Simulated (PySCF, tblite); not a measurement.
**AlGeH₇O₄Si₂, a small gas-phase stand-in for a defect centre (aluminium on silica): NMR shifts, core binding energies and electronic excitations**

Aim: the NMR shifts, core binding energies and electronic excitations of `[OH][Ge][O][Al]([O][SiH3])[O][SiH3]`. It is drawn as: twofold germanium.

Computed with tblite 0.8.0 and PySCF 2.14.0; each step states its level. No surroundings beyond the atoms listed, unless a continuum is named. Atoms count from 0, parts from 1.

## 1. The system as given

15 atoms, charge 0, multiplicity 1; geometry: distance geometry start.

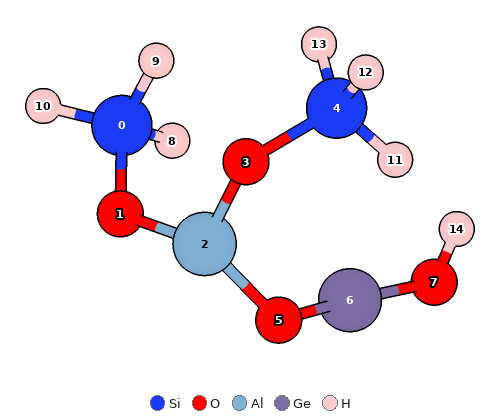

The starting geometry (silicon blue, oxygen red, aluminium light blue, germanium purple, hydrogen pink), atoms numbered.

## 2. Geometry optimisation with GFN2-xTB

The job: settings as JSON, then the geometry in Å.

```
{"job": {"kind": "relax", "xc": "GFN2-xTB", "basis": "xTB"}, "charge": 0, "multiplicity": 1}
Si    -1.516573    -1.242625     1.033793
O      0.084437    -1.345382     0.268980
Al     1.379232     0.047744     0.303121
O      1.633578     0.879593     1.938852
Si     0.903296     2.426844     2.402643
O      1.400094     1.138984    -1.238390
Ge     0.020449     2.283588    -1.749124
O     -1.122641     3.646731    -2.183309
H     -2.370926    -0.477308     0.185970
H     -1.405517    -0.560949     2.269083
H     -2.043963    -2.528436     1.223408
H      0.875389     3.301247     1.321296
H      1.685496     3.002081     3.474668
H     -0.424079     2.185170     2.884580
H     -1.735855     4.080554    -1.558826
```

With the program's defaults for keys left out, this is: GFN2-xTB geometry optimisation, gas phase.

Started as:

```bash
OMP_NUM_THREADS=1 python cluster_run.py task.json out
```

One launch serves the whole session: the jobs run in the order shown.

Log:

```text
step      E/eV     max force
  0    -722.74586    3.674
  1    -723.55622    3.263
  2    -724.31456    2.732
  3    -724.58848    1.230
  4    -724.81577    1.349
  5    -724.95603    1.717
  6    -725.21795    1.605
  7    -725.34729    1.072
  8    -725.47178    0.844
  9    -725.54036    0.910
 10    -725.64307    0.781
 11    -725.69857    0.671
 12    -725.74513    1.147
 13    -725.81319    0.626
 14    -725.89800    0.657
 15    -725.96192    0.683
 16    -725.97924    0.458
 17    -725.99165    0.404
 18    -726.00697    0.268
 19    -726.02132    0.237
 20    -726.03185    0.307
 21    -726.04470    0.348
 22    -726.05861    0.282
 23    -726.07218    0.241
 24    -726.08314    0.213
 25    -726.09437    0.366
 26    -726.10992    0.496
 27    -726.13284    0.531
 28    -726.15967    0.393
 29    -726.18065    0.310
 30    -726.19368    0.251
 31    -726.20482    0.311
 32    -726.21932    0.367
 33    -726.24551    0.491
 34    -726.27886    0.519
 35    -726.31063    0.641
 36    -726.31443    0.453
 37    -726.35107    0.315
 38    -726.36105    0.205
 39    -726.37241    0.227
 40    -726.38153    0.211
 41    -726.39330    0.279
 42    -726.40666    0.297
 43    -726.42219    0.309
 44    -726.43721    0.351
 45    -726.45720    0.496
 46    -726.48191    0.724
 47    -726.52807    0.838
 48    -726.57995    0.641
 49    -726.63065    0.690
 50    -726.70117    0.736
 51    -726.73561    0.424
 52    -726.78232    0.442
 53    -726.79365    0.354
 54    -726.80965    0.288
 55    -726.82046    0.428
 56    -726.83270    0.329
 57    -726.84168    0.429
 58    -726.85378    0.231
 59    -726.86375    0.235
 60    -726.86944    0.218
 61    -726.87530    0.288
 62    -726.88319    0.283
 63    -726.88954    0.258
 64    -726.89265    0.145
 65    -726.89386    0.114
 66    -726.89495    0.122
 67    -726.89687    0.158
 68    -726.89965    0.216
 69    -726.90225    0.179
 70    -726.90389    0.073
 71    -726.90465    0.061
 72    -726.90511    0.058
 73    -726.90592    0.074
 74    -726.90691    0.074
 75    -726.90823    0.089
 76    -726.90964    0.087
 77    -726.91093    0.084
 78    -726.91191    0.076
 79    -726.91250    0.053
 80    -726.91291    0.048
 81    -726.91339    0.070
 82    -726.91415    0.101
 83    -726.91521    0.110
 84    -726.91609    0.078
 85    -726.91659    0.059
 86    -726.91699    0.056
 87    -726.91762    0.084
 88    -726.91879    0.123
 89    -726.92045    0.141
 90    -726.92184    0.100
 91    -726.92242    0.057
 92    -726.92270    0.054
 93    -726.92287    0.035
 94    -726.92315    0.033
 95    -726.92329    0.033
 96    -726.92345    0.030
 97    -726.92360    0.031
 98    -726.92375    0.021
 99    -726.92384    0.014
100    -726.92388    0.015
101    -726.92391    0.014
102    -726.92395    0.015
103    -726.92402    0.031
104    -726.92417    0.050
105    -726.92441    0.061
106    -726.92469    0.053
107    -726.92492    0.033
108    -726.92506    0.034
109    -726.92518    0.033
110    -726.92535    0.041
111    -726.92560    0.063
112    -726.92590    0.067
113    -726.92616    0.045
114    -726.92634    0.029
115    -726.92646    0.030
116    -726.92658    0.042
117    -726.92676    0.051
118    -726.92705    0.050
119    -726.92748    0.072
120    -726.92793    0.077
121    -726.92830    0.057
122    -726.92861    0.060
123    -726.92896    0.049
124    -726.92939    0.062
125    -726.92986    0.082
126    -726.93032    0.080
127    -726.93078    0.072
128    -726.93114    0.069
129    -726.93147    0.052
130    -726.93172    0.036
131    -726.93198    0.040
132    -726.93210    0.044
133    -726.93227    0.032
134    -726.93233    0.016
135    -726.93235    0.011
136    -726.93237    0.012
137    -726.93241    0.017
138    -726.93245    0.018
139    -726.93248    0.014
140    -726.93250    0.015
141    -726.93252    0.014
142    -726.93255    0.017
143    -726.93259    0.018
144    -726.93263    0.017
145    -726.93266    0.016
146    -726.93269    0.017
147    -726.93273    0.022
148    -726.93278    0.019
149    -726.93282    0.016
150    -726.93286    0.015
151    -726.93289    0.017
152    -726.93294    0.021
153    -726.93298    0.018
154    -726.93301    0.019
155    -726.93304    0.014
156    -726.93306    0.011
157    -726.93308    0.009
158    -726.93309    0.010
159    -726.93310    0.009
160    -726.93311    0.006
```

The steps of the relaxation:

```tsv
step	energy from step 0 (eV)	largest force (eV/Å)
0	0.0000	3.6736
6	-2.4721	1.6045
12	-2.9993	1.1472
18	-3.2611	0.2680
24	-3.3373	0.2134
30	-3.4478	0.2512
36	-3.5686	0.4527
42	-3.6608	0.2971
48	-3.8341	0.6419
54	-4.0638	0.2888
60	-4.1236	0.2180
66	-4.1491	0.1223
72	-4.1593	0.0585
78	-4.1661	0.0760
84	-4.1702	0.0781
90	-4.1760	0.0996
96	-4.1776	0.0301
102	-4.1781	0.0146
108	-4.1792	0.0339
114	-4.1805	0.0290
120	-4.1821	0.0769
126	-4.1845	0.0807
132	-4.1862	0.0446
138	-4.1866	0.0177
144	-4.1868	0.0173
150	-4.1870	0.0158
156	-4.1872	0.0112
160	-4.1873	0.0065
```

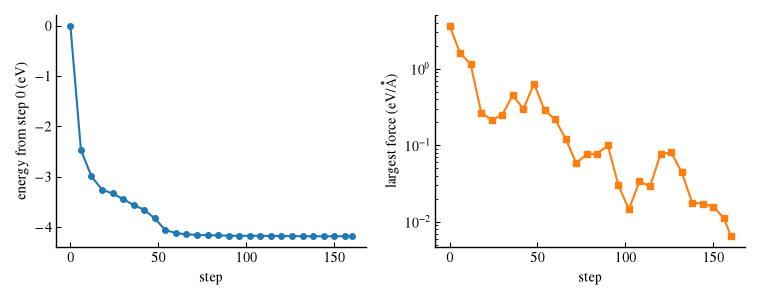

Energy and force, step by step.

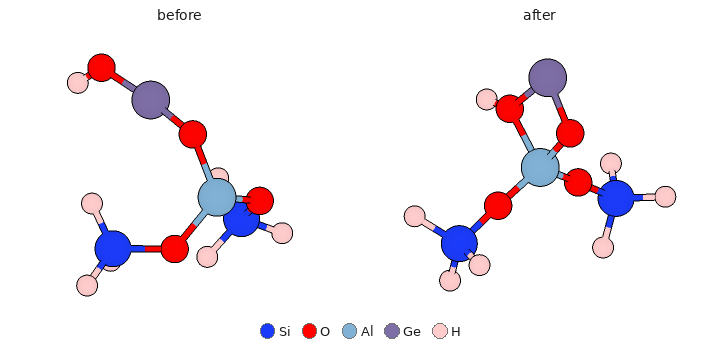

Before and after, at one scale.

Close pairs (by a distance rule), those that changed most:

```tsv
bond	before (Å)	after (Å)	change (Å)
Al2–O7	5.039	1.871	-3.168
Al2–Ge6	3.325	2.712	-0.613
O1–Al2	1.902	1.675	-0.227
Ge6–O7	1.831	2.054	+0.223
O5–Ge6	1.864	1.662	-0.202
Al2–O3	1.853	1.675	-0.178
Si0–O1	1.777	1.611	-0.167
O3–Si4	1.773	1.611	-0.162
```

Bonds that formed: Al2–O7.

## 3. Relaxing the molecule at PBE0-D3(BJ)/def2-SVP

The job: settings as JSON, then the geometry in Å.

```
{"job": {"xc": "PBE0", "basis": "def2-SVP", "d3": "d3bj", "grid": 2, "kind": "geom", "shake": 0.01}, "charge": 0, "multiplicity": 1}
Si    -1.648841    -2.571770     0.009416
O     -0.751164    -1.263391    -0.285550
Al     0.257888     0.036625    -0.563984
O      0.886451     1.012593     0.678747
Si     1.447074     1.891367     1.875773
O      1.541203    -0.319792    -1.802313
Ge     1.054476     0.580551    -3.099209
O     -0.479630     1.142870    -1.863159
H     -2.909063    -2.367721    -0.749689
H     -1.958223    -2.583092     1.451733
H     -0.960215    -3.750521    -0.421444
H      1.476734     3.297407     1.438783
H      2.774762     1.438202     2.182482
H      0.537285     1.747214     3.043120
H     -1.279662     1.684086    -1.880036
```

Log:

```text
step   0  E = -3202.14465663  max force = 0.040725
step   1  E = -3202.15875251  max force = 0.011386
step   2  E = -3202.15935117  max force = 0.004325
step   3  E = -3202.15950243  max force = 0.002836
step   4  E = -3202.15955746  max force = 0.002062
step   5  E = -3202.15960534  max force = 0.000915
step   6  E = -3202.15961725  max force = 0.000433
optimisation converged
```

It took 3.4 min on 1 thread of Arm Neoverse V1, shared host; peak memory 1.1 GiB.

Step by step:

```tsv
step	energy from step 0 (eV)	largest force component (eV/Å)
0	0.0000	2.0942
1	-0.3836	0.5855
2	-0.3999	0.2224
3	-0.4040	0.1458
4	-0.4055	0.1060
5	-0.4068	0.0471
6	-0.4071	0.0223
```

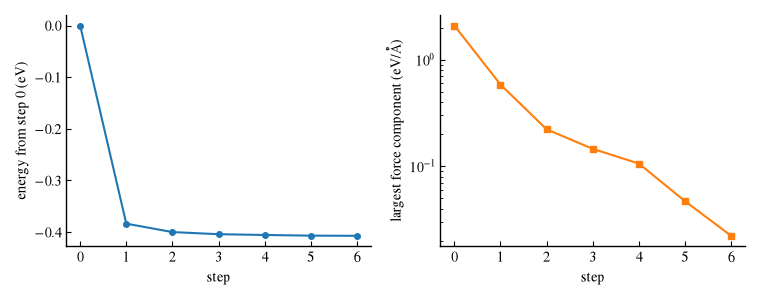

Energy and largest force along the relaxation.

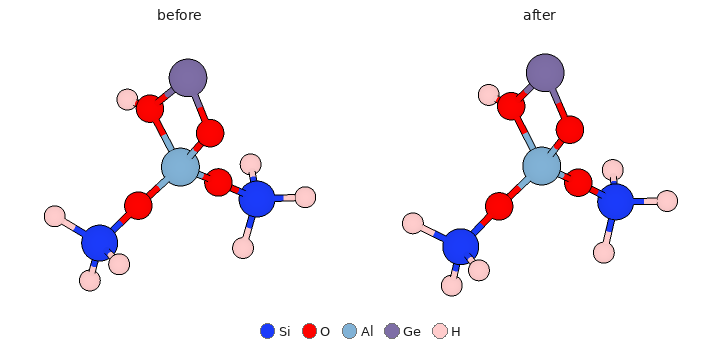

The geometry before (left) and after (right).

Distances of close pairs at the start and the end, largest changes first:

```tsv
bond	before (Å)	after (Å)	change (Å)
Ge6–O7	2.049	1.952	-0.097
O5–Ge6	1.652	1.727	+0.075
Si0–H10	1.432	1.497	+0.066
Si4–H12	1.436	1.497	+0.060
Al2–Ge6	2.713	2.767	+0.055
O3–Si4	1.587	1.634	+0.046
Al2–O7	1.859	1.895	+0.037
O1–Al2	1.669	1.703	+0.034
```

The final coordinates are the input of the step that follows.

```tsv
at the end point	value
point group (found at 0.08 Å tolerance)	C1
rotational constants (GHz, main isotopes)	0.782, 0.591, 0.365
dipole moment (D)	5.21
```

## 4. NMR shieldings: PBE0/pcSseg-1

The job: settings as JSON, then the geometry in Å.

```
{"job": {"kind": "nmr", "xc": "PBE0", "basis": "pcSseg-1"}, "charge": 0, "multiplicity": 1}
Si    -1.666277    -2.536005     0.057068
O     -0.744503    -1.240245    -0.317215
Al     0.327228     0.041555    -0.645717
O      0.856927     1.001077     0.656577
Si     1.419255     1.854912     1.930855
O      1.549667    -0.266653    -1.934125
Ge     0.989898     0.701990    -3.250093
O     -0.423087     1.156290    -1.982521
H     -2.989577    -2.454353    -0.641633
H     -1.925327    -2.610953     1.529118
H     -1.005118    -3.811732    -0.363104
H      1.462417     3.317037     1.602753
H      2.803975     1.427611     2.304376
H      0.538350     1.682062     3.128469
H     -1.204848     1.712089    -2.060280
```

With the program's defaults for keys left out, this is: GIAO PBE0/pcSseg-1 NMR shielding, non-relativistic, gas phase.

Log:

```text
coarse grid: 64616 points
cycle   1  E = -3202.1555458907  dE =  9.047e-02  |g| = 1.744e+00  |ddm| = 3.806e+00
cycle   2  E = -3199.8652449621  dE =  2.290e+00  |g| = 3.575e+00  |ddm| = 3.509e+00
cycle   3  E = -3202.5217800297  dE = -2.657e+00  |g| = 7.179e-01  |ddm| = 2.943e+00
cycle   4  E = -3202.6151533403  dE = -9.337e-02  |g| = 2.818e-01  |ddm| = 5.941e-01
cycle   5  E = -3202.6283666871  dE = -1.321e-02  |g| = 7.653e-02  |ddm| = 2.379e-01
cycle   6  E = -3202.6294337546  dE = -1.067e-03  |g| = 1.687e-02  |ddm| = 6.241e-02
cycle   7  E = -3202.6294777336  dE = -4.398e-05  |g| = 4.769e-03  |ddm| = 1.576e-02
cycle   8  E = -3202.6294813168  dE = -3.583e-06  |g| = 5.956e-04  |ddm| = 3.465e-03
final grid: 131216 points
cycle   9  E = -3202.6294769083  dE = -4.707e-08  |g| = 6.752e-04  |ddm| = 1.242e-03
cycle  10  E = -3202.6294767705  dE =  1.378e-07  |g| = 1.109e-03  |ddm| = 1.050e-03
cycle  11  E = -3202.6294769857  dE = -2.152e-07  |g| = 1.509e-04  |ddm| = 6.773e-04
cycle  12  E = -3202.6294769895  dE = -3.867e-09  |g| = 4.706e-05  |ddm| = 1.183e-04
cycle  13  E = -3202.6294769899  dE = -3.920e-10  |g| = 7.456e-06  |ddm| = 3.154e-05
converged SCF energy = -3202.6294769899

GIAO shielding tensors (ppm)
atom      isotropic    diamagn.    paramagn.     s11        s22        s33       span
  0 Si     399.357     878.290    -478.933    355.759    357.278    485.034    129.275
  1 O      318.126     399.159     -81.033    297.771    327.512    329.096     31.326
  2 Al     508.866     795.352    -286.486    460.839    524.125    541.633     80.795
  3 O      318.321     399.052     -80.731    298.499    327.329    329.134     30.636
  4 Si     399.424     878.276    -478.852    355.310    357.966    484.996    129.686
  5 O      -22.069     400.797    -422.865   -352.505    113.788    172.512    525.017
  6 Ge    1179.155    2754.994   -1575.839    335.867   1192.190   2009.409   1673.541
  7 O      181.582     398.096    -216.515     72.209    189.174    283.363    211.154
  8 H       26.210      28.127      -1.916     22.686     24.513     31.431      8.746
  9 H       26.088      28.709      -2.621     22.584     24.366     31.315      8.731
 10 H       26.161      27.792      -1.631     22.662     24.398     31.423      8.761
 11 H       26.192      27.968      -1.777     22.647     24.559     31.369      8.722
 12 H       26.167      27.911      -1.744     22.713     24.324     31.464      8.752
 13 H       26.114      28.740      -2.627     22.630     24.366     31.344      8.714
 14 H       26.525      33.302      -6.777     20.164     21.128     38.282     18.119
```

Wall time 51 s (1 thread of Arm Neoverse V1, shared host); peak memory 1.1 GiB.

Shifts follow as δ = σ(reference) − σ, with reference shieldings (ppm) from runs at the same level and on the same kind of geometry: $^{1}$H TMS 31.27, $^{29}$Si TMS 352.0, $^{17}$O H2O 334.6, $^{73}$Ge GeMe4 1330, $^{27}$Al AlH4- 489.3. The references are single molecules in the gas phase, so shifts against H2O, NH3, PH3, H3PO4 or CFCl3 are not on the usual liquid scales and can be off by tens of ppm. Shifts against hydride references such as AlH4− lie on their own scale.

```tsv
atoms	environment	σ (ppm)	δ (ppm)
H9	hydrogen on a silicon bonded to O	26.09	5.18
H13	hydrogen on a silicon bonded to O	26.11	5.15
H10	hydrogen on a silicon bonded to O	26.16	5.11
H12	hydrogen on a silicon bonded to O	26.17	5.10
H11	hydrogen on a silicon bonded to O	26.19	5.08
H8	hydrogen on a silicon bonded to O	26.21	5.06
H14	hydrogen on an oxygen bonded to Al, Ge	26.52	4.74
Si0	silicon bonded to O, 3 H	399.4	-47.4
Si4	silicon bonded to O, 3 H	399.4	-47.4
O5	oxygen bonded to Al, Ge	-22.1	356.6
O7	oxygen bonded to Al, Ge, H	181.6	153.0
O1	oxygen bonded to Al, Si	318.1	16.4
O3	oxygen bonded to Al, Si	318.3	16.2
Al2		508.9	-19.6
Ge6		1179	151
```

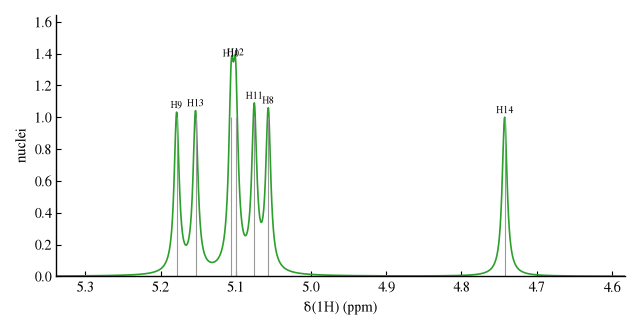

$^{1}$H lines at the computed shifts, without couplings. Lines are broadened to a width of 0.01 ppm (Lorentzian).

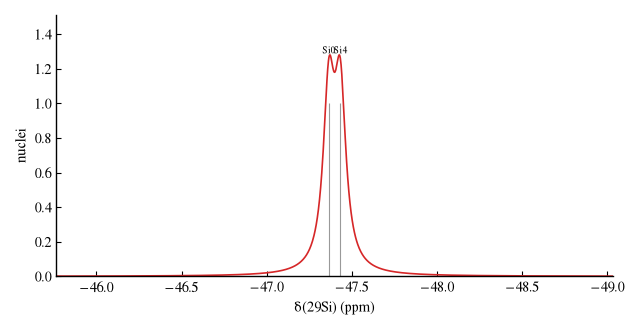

$^{29}$Si lines at the computed shifts, without couplings. Lines are broadened to a width of 0.08 ppm (Lorentzian).

The run also stored atomic charges by several schemes (e):

```tsv
atoms	Mulliken	IAO	Hirshfeld	ESP fit
Si0	0.72	0.87	0.37	0.62
O1	-0.81	-0.90	-0.39	-0.58
Al2	1.33	1.27	0.56	1.01
O3	-0.81	-0.90	-0.39	-0.59
Si4	0.72	0.87	0.37	0.63
O5	-0.81	-0.82	-0.38	-0.47
Ge6	0.93	0.87	0.48	0.40
O7	-0.71	-0.72	-0.26	-0.49
```

Mulliken charges:

Si0 0.72; O1 -0.81; Al2 1.33; O3 -0.81; Si4 0.72; O5 -0.81; Ge6 0.93; O7 -0.71; H8 -0.15; H9 -0.13; H10 -0.14; H11 -0.15; H12 -0.14; H13 -0.13; H14 0.27

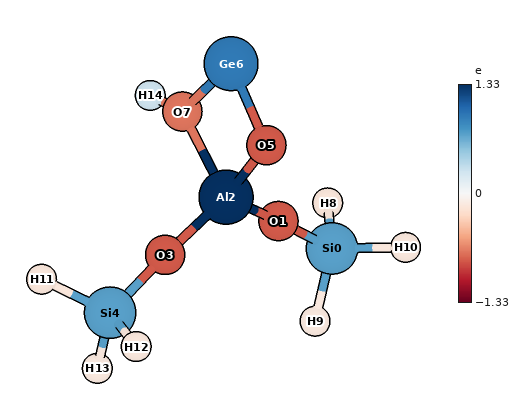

Mulliken charges, as colours on the atoms.

Mayer bond orders: Si0–O1 1.00, O1–Al2 0.82, Al2–O3 0.82, O3–Si4 1.00, Al2–O5 0.66, O5–Ge6 1.18, Ge6–O7 0.47, Al2–O7 0.41.

Ring of atoms Al2, O5, Ge6, O7: NICS(0) -8.6, NICS(1) -3.6, NICS(1)zz -1.6 ppm (means of both faces).

(Part 1 of 2 ends here.)
